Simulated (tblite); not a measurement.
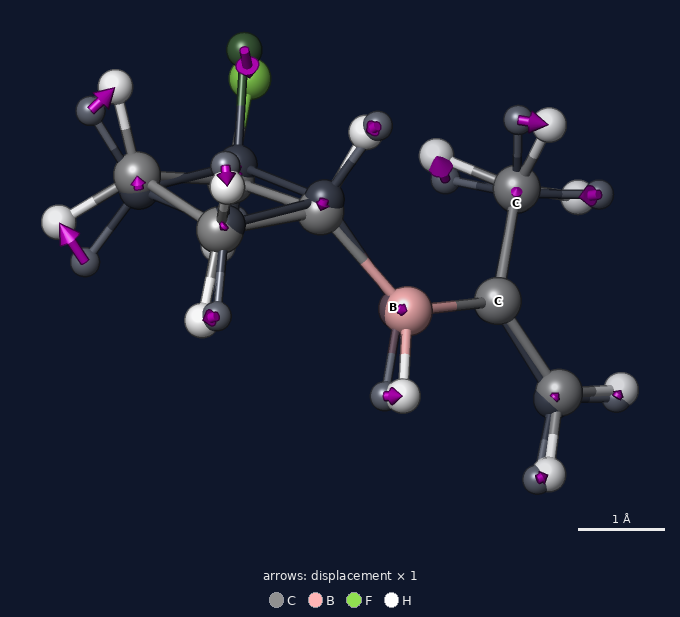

A relaxation of C$_{7}$H$_{12}$BF. The starting structure is drawn faded, the final one solid; purple arrows show the displacements, at their true length. The two geometries are superimposed by the best rigid fit.

A ball-and-stick model, seen at a tilt.

The calculation used tblite 0.8.0, GFN2-xTB geometry optimisation, gas phase. 

What did the optimiser do to the structure, and how much energy did it gain?

Over 90 geometry steps the energy falls by 6.32 kcal/mol. The largest move after the best rigid fit is that of an H atom, 0.57 Å. Largest moves by element: H 0.57 Å, F 0.53 Å, C 0.20 Å, B 0.11 Å. Some distances before and after: C–H 1.114 → 1.087 Å, B–C 1.600 → 1.577 Å, B–C 1.575 → 1.553 Å, C–C 1.355 → 1.339 Å. Among the angles between lasting bonds that change: F–C–H 112.8° → 106.1°, B–C–C 114.7° → 120.6°, C–C–H 112.6° → 107.0°. Groups turn about C–C by about 20°.

Run time: the GFN2-xTB geometry optimisation behind this (21 atoms in its input) took 1.1 s on one thread of Arm Neoverse N1, with a peak memory of 0.18 GiB. The host was shared with other jobs.
